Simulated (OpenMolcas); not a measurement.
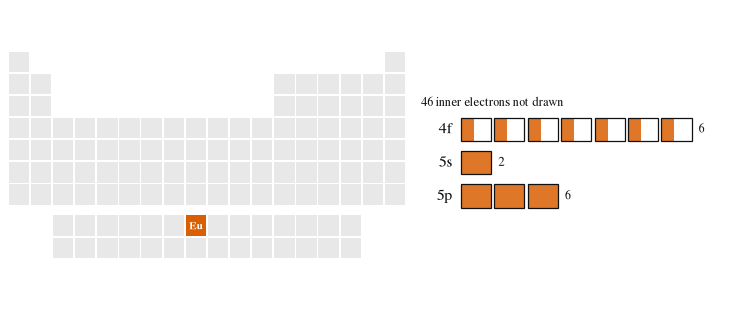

Left, the place of europium in the periodic table; right, the outer shells of the leading configuration of the lowest level: a box for each of the 2l + 1 orbitals, shaded by the share of the shell that is filled, with the electron count at the right.

# Multiconfigurational calculation: Eu³⁺ complex (part 1 of 2)

System: Eu³⁺ with 8 ligands (F; cube, 2.43 Å), neutralised by 8 outer point charges of +0.62 e, whose field is part of the energies.
Method: state-averaged CASSCF, active space 6 electrons in the shell 4f, basis ANO-RCC-VTZP on the metal and ANO-RCC-VDZP on the ligands, DKH2 scalar Hamiltonian, spin-orbit coupling by RASSI with atomic mean-field integrals (OpenMolcas).

## Input
```
&GATEWAY
Coord
9

Eu 0.0 0.0 0.0
F 1.402961 1.402961 1.402961
F 1.402961 1.402961 -1.402961
F 1.402961 -1.402961 1.402961
F 1.402961 -1.402961 -1.402961
F -1.402961 1.402961 1.402961
F -1.402961 1.402961 -1.402961
F -1.402961 -1.402961 1.402961
F -1.402961 -1.402961 -1.402961
Basis=Eu.ANO-RCC-VTZP,F.ANO-RCC-VDZP
Group=XYZ
NoMove
AngMom=0.0 0.0 0.0
AMFI
RICD
XField
4 Angstrom 0
3.019542 3.019542 3.019542 0.625000
3.019542 3.019542 -3.019542 0.625000
3.019542 -3.019542 3.019542 0.625000
3.019542 -3.019542 -3.019542 0.625000
&SEWARD
&RASSCF
FileOrb=start.orb
Symmetry=1
Spin=7
nActEl=6 0 0
Inactive=35 32
Ras2=0 7
CIRoot=7 7 1
SDav=7
CIMx=300
Iter=150 100
PrWF=0.3
OrbListing=Nothing
MaxOrb=0
LevShft=1.0
>>> COPY $Project.JobIph JOB001
&RASSCF
FileOrb=start.orb
Symmetry=1
Spin=5
nActEl=6 0 0
Inactive=35 32
Ras2=0 7
CIRoot=140 140 1
SDav=140
CIMx=300
Iter=150 100
PrWF=0.3
OrbListing=Nothing
MaxOrb=0
CIOnly
LevShft=1.0
>>> COPY $Project.JobIph JOB002
&RASSCF
FileOrb=start.orb
Symmetry=1
Spin=3
nActEl=6 0 0
Inactive=35 32
Ras2=0 7
CIRoot=162 162 1
SDav=588
CIMx=300
Iter=150 100
PrWF=0.3
OrbListing=Nothing
MaxOrb=0
CIOnly
LevShft=1.0
>>> COPY $Project.JobIph JOB003
&RASSI
NrOfJobIphs=2 7 77
1 2 3 4 5 6 7
1 2 3 4 5 6 7 8 9 10 11 12 13 14 15 16 17 18 19 20 21 22 23 24 25 26 27
28 29 30 31 32 33 34 35 36 37 38 39 40 41 42 43 44 45 46 47 48 49 50 51
52 53 54 55 56 57 58 59 60 61 62 63 64 65 66 67 68 69 70 71 72 73 74 75
76 77
IphNames
JOB001
JOB002
EJob
SpinOrbit
DIPRint=1.0
SOCoupling=1000.0
Subsets=2
Property=9
'ANGMOM' 1 'ANGMOM' 2 'ANGMOM' 3 'MLTPL  1' 1 'MLTPL  1' 2 'MLTPL  1' 3
'AMFI' 1 'AMFI' 2 'AMFI' 3
SOProperty=3
'ANGMOM' 1 'ANGMOM' 2 'ANGMOM' 3
```

The file start.orb holds starting orbitals from an earlier step. A driver script formed the levels outside the program, from RASSI's spin-orbit matrix and the active-space energies, averaged over the components of each term or state.

Hardware: 1 thread of Arm Neoverse V2, 24 GiB of memory available, shared host.

Launched with:
```bash
OMP_NUM_THREADS=1 MOLCAS_MEM=2457 MOLCAS_PROJECT=a pymolcas a.inp > a.log  # once for each step of the input, in one work folder
```

## Output (extracts)
```
--- SEWARD ---
Basis set label: EU.ANO-RCC...8S7P5D3F2G1H.

      Electronic valence basis set:
      ------------------
      Associated Effective Charge  63.000000 au
      Associated Actual Charge     63.000000 au
      Nuclear Model: Point charge

      Shell  nPrim  nBasis  Cartesian Spherical Contaminant
         s      25       8        X
         p      22       7        X
         d      15       5                 X
         f      11       3                 X
         g       4       2                 X
         h       2       1                 X
                  Relativistic Douglas-Kroll-Hess integrals:
                    - DKH order of Hamiltonian: 2
                    - DKH order of Properties : 0
                  Atomic mean-field integrals
--- RASSCF ---
Wave function specifications:
      -----------------------------

      Number of closed shell electrons         134
      Number of electrons in active shells       6
      Max number of holes in RAS1 space          0
      Max nr of electrons in RAS3 space          0
      Number of inactive orbitals               67
      Number of active orbitals                  7
      Number of secondary orbitals             142
      Spin quantum number                      3.0
      State symmetry                             1
Orbital specifications:
      -----------------------

      Symmetry species                           1   2
                                                ag  au
      Frozen orbitals                            0   0
      Inactive orbitals                         35  32
      Active orbitals                            0   7
      RAS1 orbitals                              0   0
      RAS2 orbitals                              0   7
      RAS3 orbitals                              0   0
      Secondary orbitals                        72  70
      Deleted orbitals                           0   0
      Number of basis functions                107 109
      Number of CSFs                             7
      Number of root(s) required                 7
      Iter CI   SX   CI       RASSCF       Energy    max ROT     max BLB   max BLB  Level Ln srch  Step   QN
          iter iter root      energy       change     param      element    value   shift minimum  type update
 Nr of preliminary CI iterations:   1
      Total energies have been shifted. Add               -11000.00 au
        1   1   12    0  -632.03223782    0.00E+00   4.94E-02   18  73 1 -3.50E-01*  1.06   0.00    SX    NO
        2   1   15    0  -633.08493218   -1.05E+00* -1.88E-02    7  71 2  9.65E-02*  0.54   0.00    SX    NO
        3   1   14    0  -633.20648096   -1.22E-01* -7.47E-03   17  72 1  5.49E-02*  0.52   0.00    SX    NO
        4   1   14    0  -633.22181421   -1.53E-02* -7.00E-03   15  71 1  2.05E-02*  0.53   0.00    SX    NO
        5   1   13    0  -633.22530959   -3.50E-03*  2.56E-03    9  73 2 -1.28E-02*  0.50   1.05    QN   YES
        6   1   12    0  -633.22677375   -1.46E-03* -1.23E-03   12  73 2  2.84E-03*  0.52   1.30    QN   YES
        7   1   11    0  -633.22697742   -2.04E-04*  5.09E-04   17  72 1 -1.78E-03*  0.52   1.16    QN   YES
        8   1   10    0  -633.22700933   -3.19E-05*  2.61E-04    9  70 2 -5.13E-04*  0.52   1.40    QN   YES
        9   1    9    0  -633.22701665   -7.32E-06* -6.51E-05   11  48 2  1.82E-04*  0.52   1.15    QN   YES
       10   1    8    0  -633.22701716   -5.10E-07*  3.07E-05   11  48 2  9.46E-05   0.52   1.29    QN   YES
       11   1    7    0  -633.22701722   -5.89E-08*  5.87E-06   11  48 2  1.64E-05   0.52   1.15    QN   YES
       12   1    6    0  -633.22701722    3.04E-10   1.14E-06   10  71 2  4.28E-06   0.52   0.27    QN   YES
      Convergence after 12 iterations
       13   1    6    0  -633.22701722   -4.02E-10   1.14E-06   11  48 2 -1.78E-06   0.52   0.27    QN   YES
      Natural orbitals and occupation numbers for root  1
      sym 2:   1.000000   0.000000   1.000000   1.000000   1.000000   1.000000   1.000000
      Natural orbitals and occupation numbers for root  2
      sym 2:   1.000000   1.000000   1.000000   0.000000   1.000000   1.000000   1.000000
      Natural orbitals and occupation numbers for root  3
      sym 2:   0.000000   1.000000   1.000000   1.000000   1.000000   1.000000   1.000000
::    RASSCF root number  1 Total energy: -11633.22951346
::    RASSCF root number  2 Total energy: -11633.22677890
::    RASSCF root number  3 Total energy: -11633.22677890
::    RASSCF root number  4 Total energy: -11633.22677890
::    RASSCF root number  5 Total energy: -11633.22642346
::    RASSCF root number  6 Total energy: -11633.22642346
::    RASSCF root number  7 Total energy: -11633.22642346
--- RASSCF ---
Wave function specifications:
      -----------------------------

      Number of closed shell electrons         134
      Number of electrons in active shells       6
      Max number of holes in RAS1 space          0
      Max nr of electrons in RAS3 space          0
      Number of inactive orbitals               67
      Number of active orbitals                  7
      Number of secondary orbitals             142
      Spin quantum number                      2.0
      State symmetry                             1
Orbital specifications:
      -----------------------

      Symmetry species                           1   2
                                                ag  au
      Frozen orbitals                            0   0
      Inactive orbitals                         35  32
      Active orbitals                            0   7
      RAS1 orbitals                              0   0
      RAS2 orbitals                              0   7
      RAS3 orbitals                              0   0
      Secondary orbitals                        72  70
      Deleted orbitals                           0   0
      Number of basis functions                107 109
      Number of CSFs                           140
      Number of root(s) required               140
      Iter CI   SX   CI       RASSCF       Energy    max ROT     max BLB   max BLB  Level Ln srch  Step   QN
          iter iter root      energy       change     param      element    value   shift minimum  type update
 Nr of preliminary CI iterations:   1
        1   1    0    0-11633.00446981    0.00E+00   0.00E+00   38  45 2 -1.78E-02*  0.00   0.00    SX    NO
      Natural orbitals and occupation numbers for root  1
      sym 2:   0.940784   0.884038   0.937682   0.794980   0.789662   0.883862   0.768993
      Natural orbitals and occupation numbers for root  2
      sym 2:   0.796639   0.768993   0.948315   0.865877   0.863568   0.950247   0.806362
      Natural orbitals and occupation numbers for root  3
      sym 2:   0.773312   0.778878   0.933055   0.914927   0.931017   0.841201   0.827609
::    RASSCF root number  1 Total energy: -11633.11712056
::    RASSCF root number  2 Total energy: -11633.11712056
::    RASSCF root number  3 Total energy: -11633.11675379
::    RASSCF root number  4 Total energy: -11633.11675379
::    RASSCF root number  5 Total energy: -11633.11675379
::    RASSCF root number  6 Total energy: -11633.10234094
::    RASSCF root number  7 Total energy: -11633.10234094
::    RASSCF root number  8 Total energy: -11633.10226834
::    RASSCF root number  9 Total energy: -11633.10226834
::    RASSCF root number 10 Total energy: -11633.10226834
::    RASSCF root number 11 Total energy: -11633.10208117
::    RASSCF root number 12 Total energy: -11633.10063599
::    RASSCF root number 13 Total energy: -11633.10063599
::    RASSCF root number 14 Total energy: -11633.10063599
::    RASSCF root number 15 Total energy: -11633.10042820
::    RASSCF root number 16 Total energy: -11633.10042820
::    RASSCF root number 17 Total energy: -11633.10042820
::    RASSCF root number 18 Total energy: -11633.10011136
::    RASSCF root number 19 Total energy: -11633.10011136
::    RASSCF root number 20 Total energy: -11633.10011049
::    RASSCF root number 21 Total energy: -11633.10011049
::    RASSCF root number 22 Total energy: -11633.10011049
::    RASSCF root number 23 Total energy: -11633.09544364
::    RASSCF root number 24 Total energy: -11633.09544364
::    RASSCF root number 25 Total energy: -11633.09544364
::    RASSCF root number 26 Total energy: -11633.09527997
::    RASSCF root number 27 Total energy: -11633.09527997
::    RASSCF root number 28 Total energy: -11633.09483814
::    RASSCF root number 29 Total energy: -11633.09483814
::    RASSCF root number 30 Total energy: -11633.09483814
--- RASSCF ---
Wave function specifications:
      -----------------------------

      Number of closed shell electrons         134
      Number of electrons in active shells       6
      Max number of holes in RAS1 space          0
      Max nr of electrons in RAS3 space          0
      Number of inactive orbitals               67
      Number of active orbitals                  7
      Number of secondary orbitals             142
      Spin quantum number                      1.0
      State symmetry                             1
Orbital specifications:
      -----------------------

      Symmetry species                           1   2
                                                ag  au
      Frozen orbitals                            0   0
      Inactive orbitals                         35  32
      Active orbitals                            0   7
      RAS1 orbitals                              0   0
      RAS2 orbitals                              0   7
      RAS3 orbitals                              0   0
      Secondary orbitals                        72  70
      Deleted orbitals                           0   0
      Number of basis functions                107 109
      Number of CSFs                           588
      Number of root(s) required               162
      Iter CI   SX   CI       RASSCF       Energy    max ROT     max BLB   max BLB  Level Ln srch  Step   QN
          iter iter root      energy       change     param      element    value   shift minimum  type update
 Nr of preliminary CI iterations:   1
        1   1    0    0-11632.99698798    0.00E+00   0.00E+00   38  45 2 -1.91E-02*  0.00   0.00    SX    NO
      Natural orbitals and occupation numbers for root  1
      sym 2:   0.820362   0.728769   0.941509   0.803055   0.936701   0.946849   0.822755
      Natural orbitals and occupation numbers for root  2
      sym 2:   0.728624   0.817225   0.942888   0.803756   0.935528   0.946662   0.825317
      Natural orbitals and occupation numbers for root  3
      sym 2:   0.729251   0.803237   0.938148   0.822749   0.944845   0.942003   0.819767
::    RASSCF root number  1 Total energy: -11633.02394387
::    RASSCF root number  2 Total energy: -11633.02394387
::    RASSCF root number  3 Total energy: -11633.02394387
::    RASSCF root number  4 Total energy: -11633.01949883
::    RASSCF root number  5 Total energy: -11633.01943602
::    RASSCF root number  6 Total energy: -11633.01943602
::    RASSCF root number  7 Total energy: -11633.01943602
::    RASSCF root number  8 Total energy: -11633.01936073
::    RASSCF root number  9 Total energy: -11633.01936073
::    RASSCF root number 10 Total energy: -11633.01936073
::    RASSCF root number 11 Total energy: -11633.01914370
::    RASSCF root number 12 Total energy: -11633.01914370
::    RASSCF root number 13 Total energy: -11633.01874399
::    RASSCF root number 14 Total energy: -11633.01874399
::    RASSCF root number 15 Total energy: -11633.01874399
::    RASSCF root number 16 Total energy: -11633.01777980
::    RASSCF root number 17 Total energy: -11633.01777980
::    RASSCF root number 18 Total energy: -11633.01777980
::    RASSCF root number 19 Total energy: -11633.01774566
::    RASSCF root number 20 Total energy: -11633.01774566
::    RASSCF root number 21 Total energy: -11633.01768532
::    RASSCF root number 22 Total energy: -11633.01768532
::    RASSCF root number 23 Total energy: -11633.01768532
::    RASSCF root number 24 Total energy: -11633.01762221
::    RASSCF root number 25 Total energy: -11633.01762221
::    RASSCF root number 26 Total energy: -11633.01762221
::    RASSCF root number 27 Total energy: -11633.01481620
::    RASSCF root number 28 Total energy: -11633.01481620
::    RASSCF root number 29 Total energy: -11633.01481620
::    RASSCF root number 30 Total energy: -11633.01467987
```

(Continued in part 2.) Outcome of the run: converged.

The OpenMolcas run behind this (9 atoms in its input) took 2.3 min of wall time on one thread of Arm Neoverse V2. The machine was shared with other jobs.
